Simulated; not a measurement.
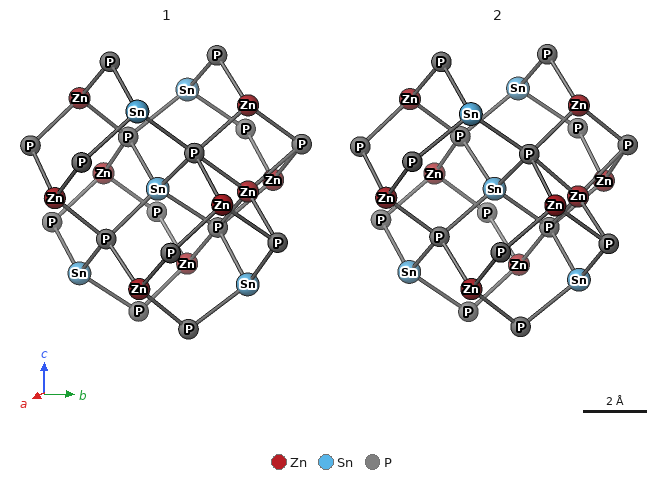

Two geometries of a defect cell of composition Zn17Sn16P32 (cell charge +2), drawn at one scale. One is the start of a relaxation, the other its converged end. Style: ball-and-stick. Shown: the atoms within 5.0 Å of the atom that moves most (axes of the cell of the calculation (origin shifted)), slightly off an axis.

Theory: DFT, PBEsol, PAW, plane waves. Set-up: plane-wave cutoff 420 eV; k-point mesh 1 × 1 × 1; mesh shifted by (0.25, 0.25, 0.25); no spin polarisation; atoms relaxed in a fixed cell; force threshold 0.03 eV/Å; at most 80 steps.

Q: Which one is relaxed?

A: Structure 1 is the relaxed one. The atoms of the start lie slightly off their symmetric places, so part of the fall in energy undoes that. The largest moves, 0.19 Å, are those of Sn atoms. By element the largest moves are Sn 0.19 Å, P 0.16 Å, Zn 0.16 Å. The cell stays as it was. Near-neighbour distances that change, for instance: P–Zn 2.354 → 2.470 Å, P–Zn 2.340 → 2.442 Å, P–Zn 2.377 → 2.459 Å, P–Zn 2.431 → 2.350 Å. Bond angles that change, for instance: P–Zn–P 101.9° → 110.1°, Zn–P–Sn 65.5° → 73.2°, Zn–P–Zn 171.9° → 179.5°. Over 5 accepted moves (6 points after the start) the energy falls by 0.975 eV per cell of the calculation. Largest force component: 1.8 eV/Å at the start, 0.013 eV/Å at the end. The line search rejected the trial step at point 5 of the run.

Limits of the set-up: the cell is charged, on a uniform background, and energies carry no finite-size correction.

Timing: the PBEsol relaxation behind this (65 atoms in its input) took 5.7 s of wall time on one NVIDIA GB200 GPU, with 8 threads of Arm Neoverse V2. Command: `dft run in.yaml --threads 8 --pin off --max-ram 118750MiB --runs-dir r --events-out ev --progress --plain --backend cuda --devices 0, --max-vram 170GiB`. The host was shared, so the time is rough. The program was a development build.
